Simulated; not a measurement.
**B3LYP/ANO-RCC-MB (sfX2C, density fitting with cc-pVTZ-jkfit, xc a0 0.1) run of C4H5NO (SMILES N#CCC1CO1)**

What is the energy change on altering one bond length of C4H5NO at B3LYP/ANO-RCC-MB (sfX2C, density fitting with cc-pVTZ-jkfit, xc a0 0.1)? 

Program for the calculation: unnamed code.

### Step 1. The structure to begin with

The species is C4H5NO (11 atoms), typed as a singlet with charge 0. As SMILES, `N#CCC1CO1`. Geometry: relaxed at PBE0-D4/def2-TZVP.

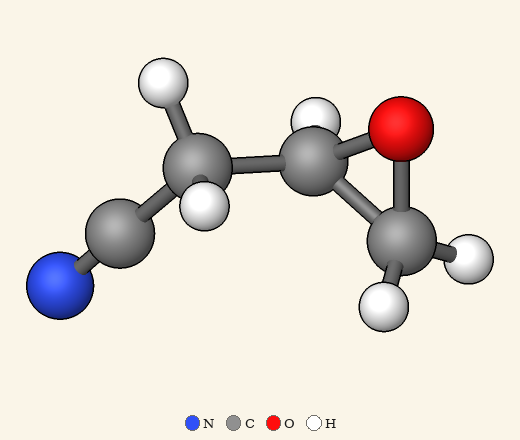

The structure, seen from a chosen angle (nitrogen blue, carbon grey, oxygen red, hydrogen white).

### Step 2. Energy and gradient at B3LYP/ANO-RCC-MB (sfX2C, density fitting with cc-pVTZ-jkfit, xc a0 0.1)

Contents of job.yaml:

```yaml
crystal:
  periodic: [false, false, false]
  atoms:
    - symbol: "N"
      position_ang: [-1.220900, -1.794700, -2.017200]
    - symbol: C
      position_ang: [-0.420100, -1.361500, -1.316100]
    - symbol: C
      position_ang: [0.569600, -0.799900, -0.411400]
    - symbol: C
      position_ang: [-0.076700, 0.005700, 0.690000]
    - symbol: C
      position_ang: [-0.252400, 1.445600, 0.565800]
    - symbol: O
      position_ang: [0.784800, 0.893400, 1.366700]
    - symbol: H
      position_ang: [1.158600, -1.616000, 0.018100]
    - symbol: H
      position_ang: [1.256000, -0.163300, -0.975900]
    - symbol: H
      position_ang: [-0.760700, -0.549200, 1.329200]
    - symbol: H
      position_ang: [0.077400, 1.944600, -0.342200]
    - symbol: H
      position_ang: [-1.050400, 1.938300, 1.113600]
basis:
  gaussian: {orbitals: ANO-RCC-MB.json, fitting: {mean_field: cc-pVTZ-jkfit}}
hamiltonian: {xc: {name: B3LYP, parameters: {a0: 0.1}}, pseudopotentials: {relativity: scalar}}
output: {forces: true}
```

The basis set ANO-RCC-MB is read from a file made from the Basis Set Exchange's data (not shown).

Run with:

```console
$ dft run job.yaml --threads 1 --pin off --max-ram 2610MiB --events-out events.jsonl --progress --plain --runs-dir runs
```

Log, shortened:

```text
Warning: RAYON_NUM_THREADS=1 ignored (pool sized by the plan → 1); use --threads N
Functional definition: B3LYP
  name "B3LYP"
[...]
  with a0 = 0.1 from the input
624 factors; integrals over basis functions are off by at most 9.8e-5 eV
[...]
mean field -7750.31379712 eV, -284.8187786927 hartree, gradient 3.6e-5 eV, S^2 0.000000; 0 other end points of the search recorded, 0 dependent functions left out
[...]
reference -7750.31413145 eV, -284.8187909792 hartree; 22, 22 occupied and 13, 13 virtual orbitals, 624 factors
Total energy: -7750.31413145 eV, -284.8187909792 hartree
Relativity: scalar
Atom 0 at    -1.220900    -1.794700    -2.017200 Å, force    -7.495663    -4.068075    -6.580978 eV/Å
Atom 1 at    -0.420100    -1.361500    -1.316100 Å, force     5.562075     3.009487     4.837797 eV/Å
Atom 2 at     0.569600    -0.799900    -0.411400 Å, force    -0.246497     0.297905     0.228435 eV/Å
Atom 3 at    -0.076700     0.005700     0.690000 Å, force    -1.751913    -4.280711    -1.840551 eV/Å
Atom 4 at    -0.252400     1.445600     0.565800 Å, force    -2.736320     3.091054    -2.273476 eV/Å
Atom 5 at     0.784800     0.893400     1.366700 Å, force     7.009753     1.268830     5.439013 eV/Å
Atom 6 at     1.158600    -1.616000     0.018100 Å, force     1.328535    -1.761607     1.055903 eV/Å
Atom 7 at     1.256000    -0.163300    -0.975900 Å, force     1.531875     1.454547    -1.163375 eV/Å
Atom 8 at    -0.760700    -0.549200     1.329200 Å, force    -1.732042    -1.379435     1.345784 eV/Å
Atom 9 at     0.077400     1.944600    -0.342200 Å, force     0.650106     1.169698    -2.294345 eV/Å
Atom 10 at    -1.050400     1.938300     1.113600 Å, force    -2.119909     1.198307     1.245793 eV/Å
Dipole moment:     0.146039     0.210341     0.173751 e Å
```

It took 2.2 s on 1 thread of Intel Xeon Platinum 8375C at 2.90GHz (Ice Lake), shared host.

### Step 3. The distorted shape at the same level

job.yaml: that of step 2 with these lines changed.

```diff
@@ -4,3 +4,3 @@
     - symbol: "N"
-      position_ang: [-1.220900, -1.794700, -2.017200]
+      position_ang: [-1.300955, -1.838007, -2.087288]
     - symbol: C
```

The basis set ANO-RCC-MB is read from a file made from the Basis Set Exchange's data (not shown).

Run with:

```console
$ dft run job.yaml --threads 1 --pin off --max-ram 2610MiB --events-out events.jsonl --progress --plain --runs-dir runs
```

Log, shortened:

```text
Warning: RAYON_NUM_THREADS=1 ignored (pool sized by the plan → 1); use --threads N
[... 2 set-up lines as earlier in the session ...]
[...]
  with a0 = 0.1 from the input
624 factors; integrals over basis functions are off by at most 7.6e-5 eV
[...]
mean field -7750.71333480 eV, -284.8334614316 hartree, gradient 5.2e-5 eV, S^2 0.000000; 0 other end points of the search recorded, 0 dependent functions left out
[...]
reference -7750.71367019 eV, -284.8334737572 hartree; 22, 22 occupied and 13, 13 virtual orbitals, 624 factors
Total energy: -7750.71367019 eV, -284.8334737572 hartree
Relativity: scalar
Atom 0 at    -1.300955    -1.838007    -2.087288 Å, force     1.636003     0.879566     1.424923 eV/Å
Atom 1 at    -0.420100    -1.361500    -1.316100 Å, force    -3.714438    -2.032737    -3.321184 eV/Å
Atom 2 at     0.569600    -0.799900    -0.411400 Å, force    -0.195485     0.322920     0.275807 eV/Å
Atom 3 at    -0.076700     0.005700     0.690000 Å, force    -1.739308    -4.249769    -1.791349 eV/Å
Atom 4 at    -0.252400     1.445600     0.565800 Å, force    -2.736350     3.089321    -2.275475 eV/Å
Atom 5 at     0.784800     0.893400     1.366700 Å, force     7.009986     1.281641     5.452753 eV/Å
Atom 6 at     1.158600    -1.616000     0.018100 Å, force     1.365974    -1.763549     1.089167 eV/Å
Atom 7 at     1.256000    -0.163300    -0.975900 Å, force     1.571946     1.483518    -1.151056 eV/Å
Atom 8 at    -0.760700    -0.549200     1.329200 Å, force    -1.729266    -1.378808     1.345061 eV/Å
Atom 9 at     0.077400     1.944600    -0.342200 Å, force     0.649444     1.169192    -2.293854 eV/Å
Atom 10 at    -1.050400     1.938300     1.113600 Å, force    -2.118506     1.198706     1.245207 eV/Å
Dipole moment:     0.128278     0.198703     0.156854 e Å
```

Run time: 2.3 s. Hardware: 1 thread of Intel Xeon Platinum 8375C at 2.90GHz (Ice Lake), shared host.

### Step 4. Summary of results

Level: B3LYP/ANO-RCC-MB (sfX2C, density fitting with cc-pVTZ-jkfit, xc a0 0.1).

| quantity | value |
| --- | --- |
| first shape: total energy | -284.81879 Eh |
| first shape: dipole moment | 1.49 D |
| first shape: largest force on an atom | 10.772 eV/Å |
| distorted shape: total energy | -284.83347 Eh |
| distorted shape: dipole moment | 1.36 D |
| distorted shape: largest force on an atom | 8.973 eV/Å |
| energy change with the N1–C2 bond stretched from 1.149 to 1.264 Å | -0.400 eV |

**Reading.** With the N1–C2 bond stretched from 1.149 to 1.264 Å the energy falls by 0.40 eV (9.2 kcal/mol). The first shape isn't relaxed at this level, so the change isn't measured from a minimum. The largest force (first shape) is 10.77 eV/Å: the shape isn't a stationary point for this species at this level. Mulliken charges (first shape) run from -0.41 on C3 to +0.24 on H7.
